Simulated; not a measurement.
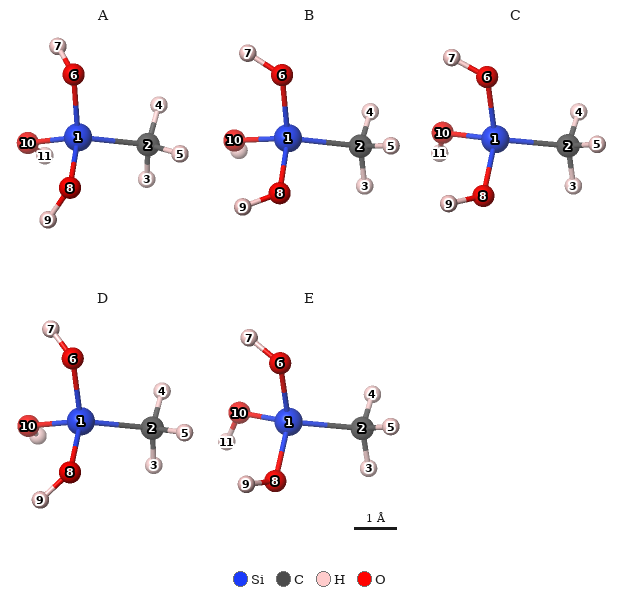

5 geometries from one relaxation of CH$_{6}$O$_{3}$Si, in shuffled order. The picture is a ball-and-stick view, seen at a tilt.

The run prepares the start of a later molecular dynamics calculation, from a guessed geometry.

The calculation used an electronic-structure code, RKS B3LYP/6-31G. Settings: no spin polarisation; force threshold 0.02 eV/Å; at most 40 steps.

Put them in the order of the run, from the start to the converged end.

Answer. A, D, B, C, E. They are steps 0, 2, 4, 5, 10, at +71.8 kJ/mol, +23.2 kJ/mol, +6.43 kJ/mol, +4.64 kJ/mol relative to the last. Over 9 accepted moves (10 points after the start) the energy falls by 71.8 kJ/mol. The largest force component goes from 2.2 to 0.017 eV/Å. The line search rejected the trial step at point 9 of the run, counted from 0. H9 moves most after the best rigid fit: 0.76 Å. By element the largest moves are H 0.76 Å, O 0.54 Å, Si 0.26 Å, C 0.20 Å. Among the contacts that change: Si1–O10 1.679 → 1.720 Å, O10–H11 1.010 → 0.969 Å, Si1–O6 1.680 → 1.708 Å, C2–H3 1.110 → 1.094 Å. Among the angles between lasting bonds that change: Si1–O10–H11 109.5° → 125.0°, Si1–O8–H9 109.5° → 124.4°, Si1–O6–H7 109.5° → 121.6°. Among other motions, groups turn about Si1–O8 by about 105°, Si1–O10 by about 65°, Si1–O6 by about 40°. Cost: 43 s on 1 thread of Arm Neoverse V1, on a shared host, peak memory 0.14 GiB.

Limits of the set-up: the basis has no polarisation functions, which atoms past neon need.
